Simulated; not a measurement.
**What do other settings change for 1T-MgBr2 antidot lattice, bare edges (29 atoms)?**

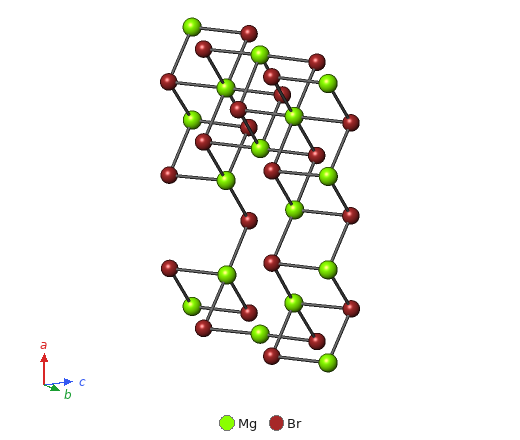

The cell (magnesium green, bromine red). Some periodic images of atoms are drawn too.

The cell holds 29 atoms: 11 Mg and 18 Br. Its edges and angles: a = 11.460 Å, b = 13.233 Å, c = 15.000 Å, α = 90.0°, β = 90.0°, γ = 90.0°. It derives from MgBr2 (1T-MgBr2). 1T-MgBr2 (a = 3.82 Å), rectangular cell with x along the zigzag direction; 3 x 2 cells with a hole of radius 2.5 Å, 12 Å of vacuum; not relaxed, displaced by a Gaussian of 0.02 Å. Vacuum lies along c.

Geometry: as built.

Reference run: Kohn-Sham DFT, PBE, PAW (set soft_2), plane waves, cutoff 420 eV, Γ point, gaussian smearing of 0.025 eV.

| Item | Value |
| --- | --- |
| r.m.s. force component | 0.184 eV/Å |
| spacing of highest filled and lowest empty level | 0.0404 eV |
| SCF cycles | 20 |
| time | 13 s on 4 threads of Arm Neoverse V2, shared host |

**Question.** The same geometry is run again with each of these changes. How far do the results move, and how long does each run take?
- support functions medium
- support functions low
- support functions medium, spacing 0.411 Å
- support functions medium, spacing 0.343 Å
- support functions medium, spacing 0.297 Å
- support functions medium, spacing 0.263 Å
- basis.ecutwfc = "29.4 Ry"

Each row is set against the plane-wave reference (Kohn-Sham DFT, PBE, PAW (set soft_2), plane waves; r.m.s. force component 0.184 eV/Å). Energies are set beside the reference only for runs with its functional, potentials and electron count. Times are for 4 threads of Arm Neoverse V2, shared host. The reference's time includes the DOS and grids, which some other runs skip.

```
                                      run  Δ force, r.m.s. (meV/Å)  share of r.m.s. force (%)  Δ energy (meV/atom)  cycles  time  host memory (GiB)
                                reference                        -                          -                    -      20  13 s                1.5
                 support functions medium                    0.355                      0.193               -0.668      16  55 s                2.6
                    support functions low                    0.456                      0.248               -0.668      12  44 s                2.5
support functions medium, spacing 0.411 Å                     80.8                       43.9                0.976      16  25 s                1.5
support functions medium, spacing 0.343 Å                     3.64                       1.98                 7.57      15  27 s                1.7
support functions medium, spacing 0.297 Å                     1.80                      0.981                0.349      15  35 s                1.9
support functions medium, spacing 0.263 Å                    0.639                      0.347               -0.665      16  43 s                2.2
                basis.ecutwfc = "29.4 Ry"                    0.061                     0.0329                0.104      18  11 s                1.4
```

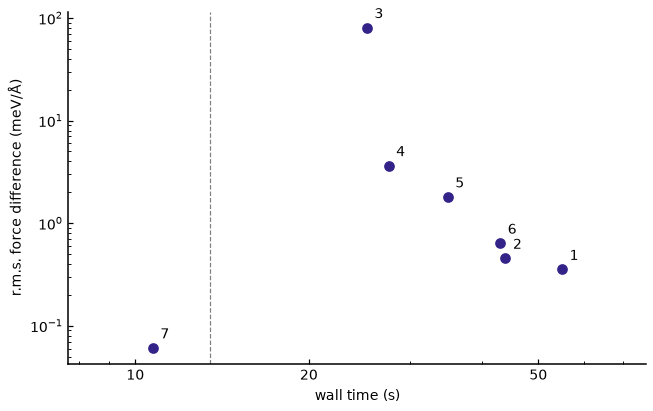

Force difference from the reference against wall time; the dashed line marks the reference's time. Points: 1 support functions medium; 2 support functions low; 3 support functions medium, spacing 0.411 Å; 4 support functions medium, spacing 0.343 Å; 5 support functions medium, spacing 0.297 Å; 6 support functions medium, spacing 0.263 Å; 7 basis.ecutwfc = "29.4 Ry".

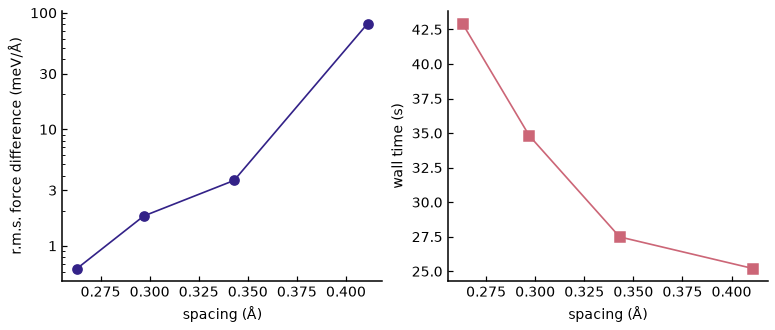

Force difference and time against the spacing.

Among numerical settings the force difference runs from 0.061 meV/Å (basis.ecutwfc = "29.4 Ry") to 81 meV/Å (support functions medium, spacing 0.411 Å). At 29 atoms the fastest of the runs at a preset level, support functions low, takes roughly 3.2 times the time of plane waves (whose run also made extra analyses, so the like-for-like ratio is larger), in 12 SCF cycles against 20. Differences between support functions and plane waves include what basis error the plane-wave run still has. As the typed spacing goes from 0.263 to 0.411 Å, the force difference goes from 0.64 to 81 meV/Å, and the time from 43 s to 25 s. The main run has no spin polarisation, so any moments at edges, vacancies or dangling bonds can't form in it.

[Logs are printed without paths, hosts, clocks, repeated set-up lines and the standing remarks that a program may print on its own settings, such as how far it seeks lower states.]

[Hosts, paths, dates, database ids (printed as entryN), source tags and the programs' standing remarks are cut or masked in the printed files.]
